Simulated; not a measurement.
C₂H₉GeO (SMILES [CH3][GeH]([CH3])[OH2+]) (charge +1)

```xyz
13

C    -0.8480    2.4304    2.3024
C    -0.6662    0.7232   -0.6011
Ge    0.0523    1.1524    1.1534
O    -0.3003   -0.5924    2.2278
H    -1.9314    2.2884    2.2763
H    -0.4788    2.3399    3.3267
H    -0.6186    3.4364    1.9329
H     1.5805    1.0349    1.3092
H    -0.4485    1.5705   -1.2620
H    -0.1857   -0.1672   -1.0139
H    -1.7504    0.5880   -0.5639
H    -1.1532   -1.0610    2.1580
H     0.4124   -1.2566    2.2837
```

Geometry: B3LYP/6-31G*.

Computed with isolated molecule in a Gaussian basis; Kohn-Sham density functional theory, functional PBE0.

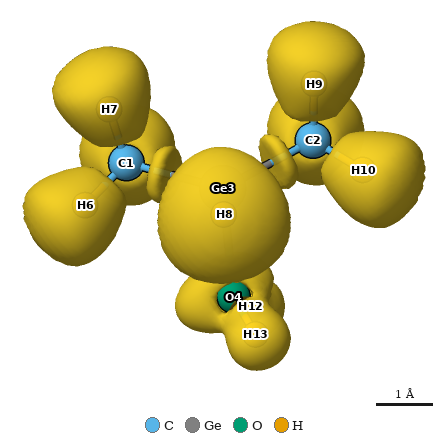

Figure 1. Isosurface of the electron localisation function at 0.8 (yellow), seen across its widest extent. Only the valence region is drawn (cores and ρ < 0.01 e/Å³ removed).

Question: Describe the localisation domains.

Answer: The ELF exceeds this value in two regions between bonded C–Ge atoms (shared pairs), seven regions around hydrogen nuclei and one joined region spread over several atoms (H, O), in which their bonds and any lone pairs are merged. Profiles from the grid: C–Ge (1.94 Å): the ELF peaks at about 0.90 between the atoms; a covalent bond. Ge–O (2.08 Å): the ELF peaks at about 0.90 in the valence shell of O, 0.6 Å from its nucleus, and is about 0.30 at the midpoint.

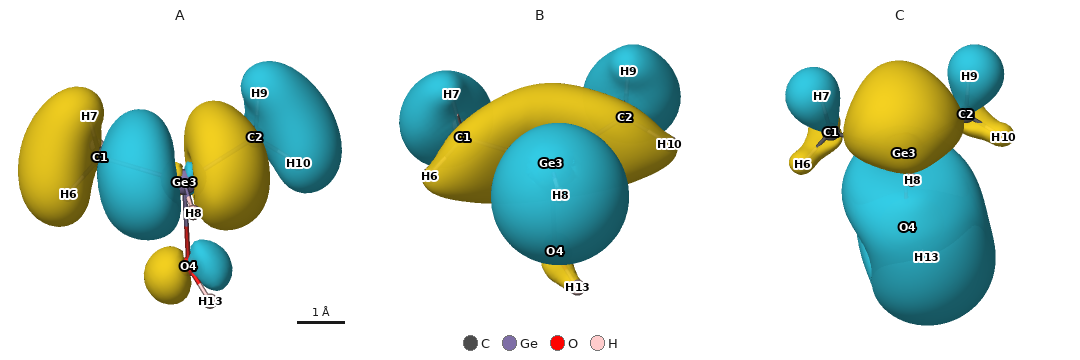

Figure 2. Three frontier orbitals at ±0.06 Å⁻³ᐟ² (yellow and cyan are the two phases), in no order.

Question: Order the three orbitals by energy and name them.

Answer: B is the HOMO−1 (−14.16 eV). Its weight (Hirshfeld) is mainly on Ge3 (about 35 %), H8 (about 25 %), C2 (about 15 %) and C1 (about 15 %). A is the HOMO (−13.71 eV). By Hirshfeld shares it lies mainly on Ge3 (about 25 %), C1 (about 25 %) and C2 (about 25 %). C is the LUMO (−5.76 eV). By Hirshfeld shares it lies mainly on Ge3 (about 40 %), H13 (about 15 %), O4 (about 15 %) and H12 (about 15 %).

Question: What is the HOMO–LUMO gap?

Answer: 7.95 eV between the orbital energies.

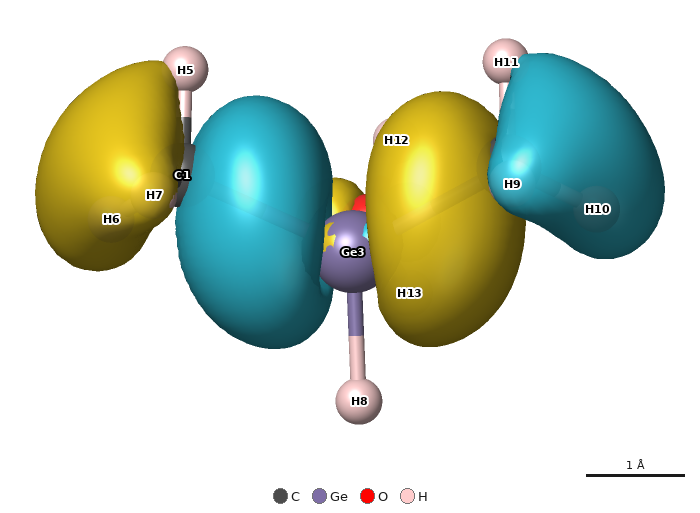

Figure 3. One frontier orbital at ±0.1 Å⁻³ᐟ² (yellow and cyan are the two phases), seen from one side.

Question: Which orbital is it: HOMO or LUMO?

Answer: The HOMO, at −13.71 eV. By Hirshfeld shares it lies mainly on Ge3 (about 25 %), C1 (about 25 %) and C2 (about 25 %).

Run time: the run behind this (13 atoms in its input) took 5.4 s (wall time) on 2 threads of Intel Xeon 6975P-C (Granite Rapids). Command: `dft run input.yaml --threads 2 --pin off --max-ram 4350MiB --events-out events.jsonl --progress --plain --runs-dir runs`. The host was shared with other jobs. The program was a development build.
